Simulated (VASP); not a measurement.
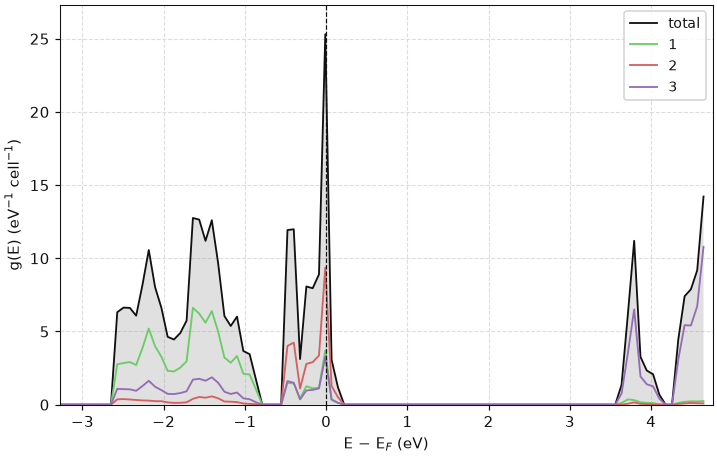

Density of states. Energies are counted from the Fermi level. The partial curves are projected inside the PAW spheres; the rest of the total lies in parts that aren't drawn and between the spheres.

Structure: a slab of La₂NO₂, 5 atoms in the cell.

VASP 6.6.1; PBE with D3(BJ) dispersion, VASP PAW PBE potentials, release 64 (La, N, O), no spin polarisation, no spin-orbit coupling, 12×12×1 k mesh in the self-consistent step, 520 eV cutoff, Gaussian smearing of 0.1 eV.

### Assign each number in the legend. The candidates: La, N, O.

1 is O; 2 is N; 3 is La.

### Metal or insulator, and how many states lie at the Fermi level?

It is a metal. The density of states is about 12 per eV and cell at the Fermi level (mean within 0.1 eV) and changes fast nearby: within 0.3 eV it runs from 0 to 25 per eV and cell.

The density of states was taken on a 18×18×1 mesh with the tetrahedron method. An odd number of electrons without spin polarisation forces a metal.

Run time: the VASP run behind this (5 atoms in its input) took 13 min of wall time on one MPI rank of Intel Xeon Platinum 8559C (Emerald Rapids). Command: `mpirun -np 1 vasp_std > vasp.out`. The host was shared, so the time is rough.
